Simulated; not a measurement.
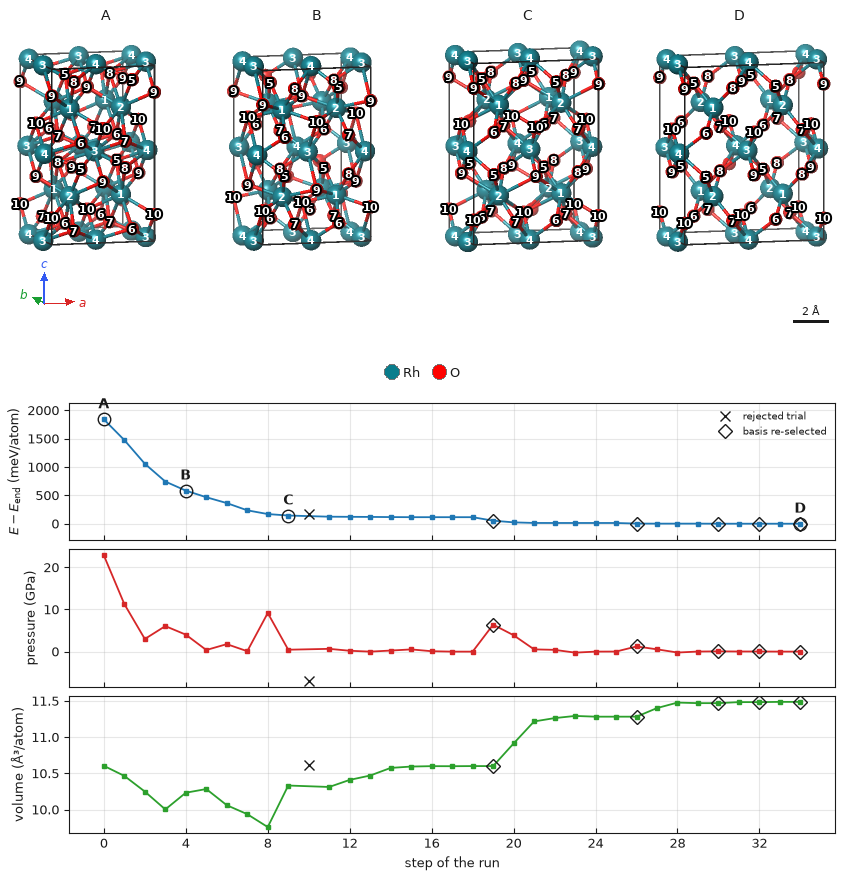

Frames of a relaxation of a crystal of Rh$_{2}$O$_{3}$ (built on the K2P3-69 type type), marked on the history of the run. A ball-and-stick model of the conventional cell (4 times the calculation's cell), seen slightly off an axis. Lengths and directions refer to the drawn axes.

Level of theory: DFT, PBEsol, plane waves, PAW. (plane-wave cutoff 420 eV; k-point mesh 6 × 6 × 6; occupations fermi dirac; smearing width 0.03 eV; no spin polarisation; cell and atoms relaxed; force threshold 0.01 eV/Å; at most 120 steps)

### Describe the path.

The largest moves relative to the cell, 1.20 Å, are those of O5, O6, O7 and O8. O8 goes along [3 0 −1]. Rh stays in place. The volume changes by +8.3 %, with a 6.173 → 8.354 Å (+35.3 %), b 6.714 → 5.319 Å (−20.8 %), c 10.236 → 10.341 Å (+1.0 %). Near-neighbour distances that change, for instance: O5–O9 1.545 → 2.891 Å, Rh3–O5 2.394 → 3.485 Å, O5–O6 1.544 → 2.582 Å, Rh3–Rh4 3.663 → 2.910 Å. New near contacts form: Rh1–Rh2 (3.36 → 2.66 Å), Rh3–Rh4 (3.05 → 2.41 Å). Near contacts open: Rh3–O5 (2.39 → 3.48 Å), Rh3–O6 (2.39 → 3.48 Å), Rh3–O7 (2.39 → 3.48 Å), Rh3–O8 (2.39 → 3.48 Å). Bond angles that change, for instance: Rh1–O6–Rh3 126.4° → 167.1°, O5–Rh2–O6 170.3° → 133.2°, Rh1–O6–Rh4 75.1° → 104.4°. The space group stays Fmmm (No. 69). The energy falls by 1841 meV per atom in 28 accepted moves (34 points after the start). Largest force component: 5.2 eV/Å at the start, 0.00023 eV/Å at the end. Pressure: 22.84 GPa at the start and 0.00 GPa at the end. The line search rejected the trial step at point 10 of the run, counted from 0. The SCF was repeated 5 times at an unchanged geometry on a basis and grid sized afresh for the cell, which shifted the energy by 61.6 meV per atom at most. Energy changes below include the shifts from bases selected anew. From step 0 to 4: O atoms move most (0.63 Å), volume −3.5 %, energy −1257 meV per atom. From step 4 to 9: O atoms move most (0.63 Å), volume +1.0 %, energy −440 meV per atom. From step 9 to 34: Rh atoms move most (0.17 Å), volume +11.2 %, energy −144 meV per atom.

The PBEsol relaxation behind this (10 atoms in its input) took 2.1 min on 4 threads of Arm Neoverse V2, with a peak memory of 0.62 GiB. The command was `dft run input.yaml --threads 4 --pin off --max-ram 4608MiB --backend cpu --events-out ev --progress --plain --runs-dir out`. The host was shared with other jobs. The program was a development build.
